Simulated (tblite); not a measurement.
Relaxed scan, with input and output: Si₃PNH₁₀

- system: Si₃PNH₁₀
- method: GFN2-xTB relaxed scan under a harmonic restraint, gas phase (tblite 0.8.0)

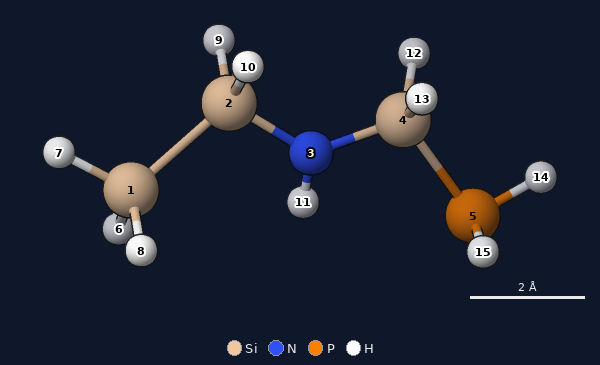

The structure as given in the input (ball-and-stick view, seen at a tilt; atoms are numbered from 1 in the order of the input).

**The input**
```
{"job": {"xc": "GFN2-xTB", "basis": "xTB", "coordinate": [["t", [14, 3, 13, 4], 0.3333333333333333], ["t", [3, 13, 14, 4], 0.3333333333333333], ["t", [13, 14, 3, 4], 0.3333333333333333]], "kind": "drive"}, "charge": 0, "multiplicity": 1}
Si    -3.032032    -0.432630     0.053084
Si    -1.161141     0.723111    -0.635434
N      0.225422    -0.183884    -0.103078
Si     1.874209     0.315683    -0.136762
P      3.022972    -1.460529     0.597947
H     -3.109572    -1.796496    -0.486242
H     -4.255040     0.248222    -0.379762
H     -3.139053    -0.581887     1.508676
H     -1.052563     0.918545    -2.091386
H     -0.979201     2.056211    -0.048958
H      0.074790    -1.164716     0.072834
H      2.338905     0.628935    -1.493874
H      2.008457     1.511406     0.701924
H      4.253633    -0.847584     0.480830
H      2.925801    -1.140618     1.938291
```

The first line tells a small driver script what to run in tblite; the rest is the geometry in Å.

Launched with:
```bash
OMP_NUM_THREADS=1 python <driver script> task.json out
```

**Log**
```
point  coordinate     E/eV
  0     40.200     -428.56384
  1     21.700     -428.01717
  2      0.400     -427.68952
  3    -21.600     -428.01596
  4    -40.200     -428.56367
  5    -52.100     -428.77522
  6    -60.000     -428.57465
```

**Results in brief**

```json
{"quantity": "outcome", "value": "converged"}
{"quantity": "hardware", "value": "1 CPU thread, shared host"}
{"quantity": "wall time", "value": "5.7 s"}
{"quantity": "peak memory", "value": "0.18 GiB"}
```

Hardware used: one thread of Intel Xeon Platinum 8259CL. The machine was shared with other jobs.
